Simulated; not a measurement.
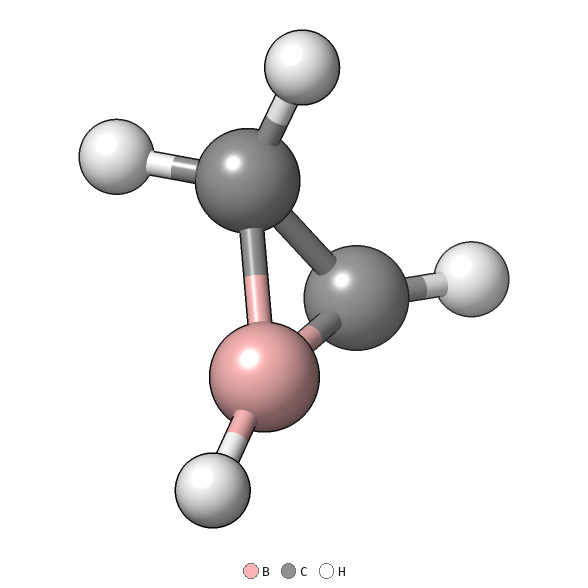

The species is neutral and a spin doublet. The computed structure is the end point of a PBE0-D4/def2-TZVP optimisation. No frequency run is at hand to confirm it as a minimum.

Give the structural formula.

SMILES: B1[CH]C1

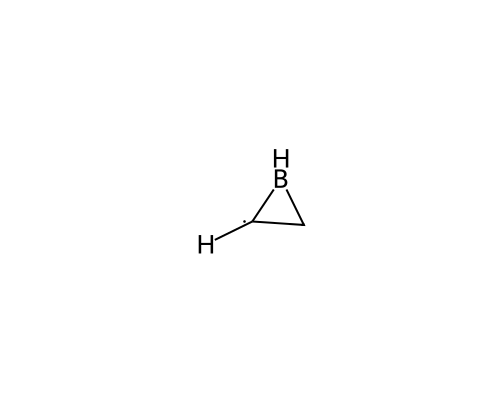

Timing: the PBE0-D4/def2-TZVP relaxation behind this (7 atoms in its input) took 16 s of wall time on 2 threads of Arm Neoverse V2. The host was shared with other jobs. The program was a development build.
